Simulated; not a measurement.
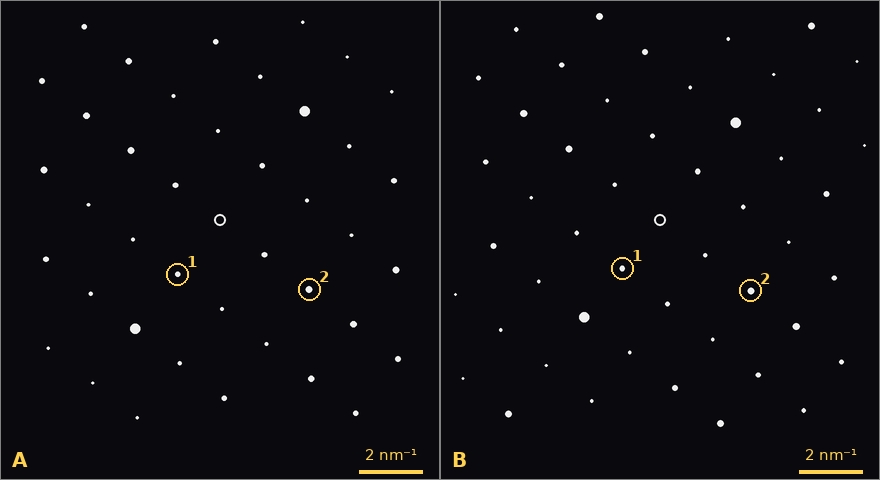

Kinematic electron diffraction patterns (200 kV, B = 0.5 Å², same scale) along [110] of the run's own cell, for the start and the end of one relaxation of Ce2ZnBr2 with DFT, PAW plane waves, pbe+U. k mesh 3×3×5. The start is a generated model structure, and the relaxation ends in the nearest stationary point of its symmetry, not necessarily the ground state. Spot 1 is 0 0 -1 and spot 2 is -2 2 0 in both.

Start structure:

```
CELL_PARAMETERS angstrom
7.81886 0.00000 0.00000
0.00000 7.81886 0.00000
0.00000 0.00000 4.52921
ATOMIC_POSITIONS crystal
Zn 0.00000 0.00000 0.00000
Zn 0.50000 0.50000 0.00000
Ce 0.17965 0.67965 0.50000
Ce 0.32035 0.17965 0.50000
Ce 0.82035 0.32035 0.50000
Ce 0.67965 0.82035 0.50000
Br 0.38192 0.88192 0.00000
Br 0.11808 0.38192 0.00000
Br 0.61808 0.11808 0.00000
Br 0.88192 0.61808 0.00000
```

> Which pattern belongs to the start structure, and which to the relaxed one?

A is the start: its cell gives d(1) = 4.529 Å, d(2) = 2.764 Å and an angle of 90.0°. B is the relaxed structure, with d(1) = 5.072 Å (+12.0 %), d(2) = 2.708 Å (-2.0 %) and 90.0°.

> Name reflections whose intensity changes strongly on relaxation.

3 -3 -1 goes from 15 to 5 % of the strongest spot.

> What did the relaxation do to the structure and the energy?

The volume changed by +7.5 % to 29.76 Å³ an atom; with the mean shift removed, the atoms moved by up to 0.35 Å relative to the cell; the space group stayed P4/mbm (No. 127); the free energy fell by 190 meV an atom. Relaxed cell: a = 7.660 Å, b = 7.660 Å, c = 5.072 Å, α = 90.00°, β = 90.00°, γ = 90.00°.

Time and hardware: the run behind this (10 atoms in its input) needed 3.3 min of wall time on 2 threads of Arm Neoverse V1, with a peak memory of 0.86 GiB. Launch command: `dft run input.yaml --threads 2 --pin off --max-ram 2560MiB --backend cpu --events-out ev --progress --plain --runs-dir out`. The host was shared, so the time is rough. The program was a development build.
